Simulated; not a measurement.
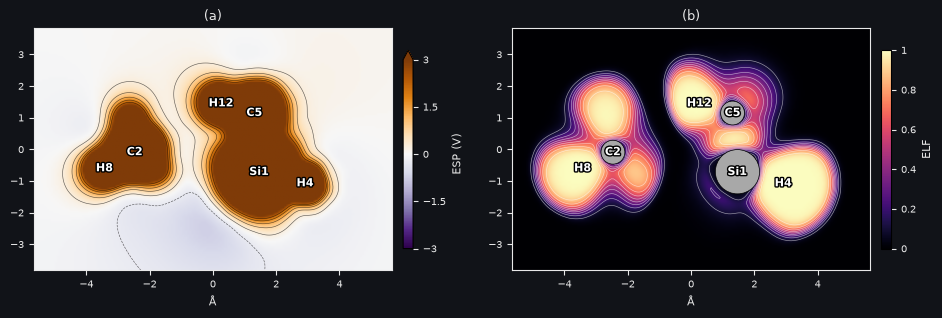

Figure 1: CH₆OSi···CH₄. (a) molecular electrostatic potential; (b) ELF on the plane of atoms H4, Si1 and C5. Grey discs cover the atomic cores in the ELF map.

The product side of a reaction path; geometry: PBE0-D4/def2-TZVP.

All numbers below come from RKS PBE0-D4/def2-TZVPP.

Input

```
crystal:
  periodic: [false, false, false]
  atoms:
    - {symbol: Si, position_ang: [-1.340026, 0.898880, 0.261878]}
    - {symbol: C, position_ang: [1.309366, -2.076384, 0.187531]}
    - {symbol: H, position_ang: [-1.973815, -0.416741, 0.002317]}
    - {symbol: H, position_ang: [-2.400725, 1.940805, 0.388401]}
    - {symbol: C, position_ang: [-0.195014, 1.363573, -1.131505]}
    - {symbol: H, position_ang: [0.949226, -1.399847, 0.962187]}
    - {symbol: O, position_ang: [-0.547793, 0.716359, 1.701395]}
    - {symbol: H, position_ang: [1.539198, -3.046810, 0.626941]}
    - {symbol: H, position_ang: [0.539487, -2.200923, -0.574276]}
    - {symbol: H, position_ang: [2.210040, -1.665665, -0.269399]}
    - {symbol: H, position_ang: [-0.751557, 1.430905, -2.070873]}
    - {symbol: H, position_ang: [0.592546, 0.616608, -1.253779]}
    - {symbol: H, position_ang: [0.276575, 2.333836, -0.954593]}
    - {symbol: H, position_ang: [-0.207508, 1.505405, 2.123776]}
basis:
  gaussian: {orbitals: def2-TZVPP}
hamiltonian: {xc: pbe0, dispersion: d4}
output: {orbitals: {seedname: orbitals}}
```

Launched as:

```sh
dft run in.yaml --threads 8 --pin off --events-out ev --progress --plain --max-ram 19148MiB
```

### What does the map show?

Atoms in the plane: Si, C and H. C–Si (1.86 Å): the ELF peaks at about 0.95 between the atoms, as expected for a covalent bond. C–H (1.09 Å): the ELF climbs to about 1 towards the hydrogen, as it does in any bond to H; an ordinary covalent bond to hydrogen. Si–H (1.49 Å): the ELF climbs to about 1 towards the hydrogen. Outside the dense part of the complex the potential is most negative (−0.7 V) near O7, which lies off the plane.

Run time: a run of the PBE0-D4/def2-TZVPP calculation behind this (14 atoms in its input) took 1.5 s of wall time on 8 threads of Arm Neoverse V2. The host was shared, and the program was a development build.
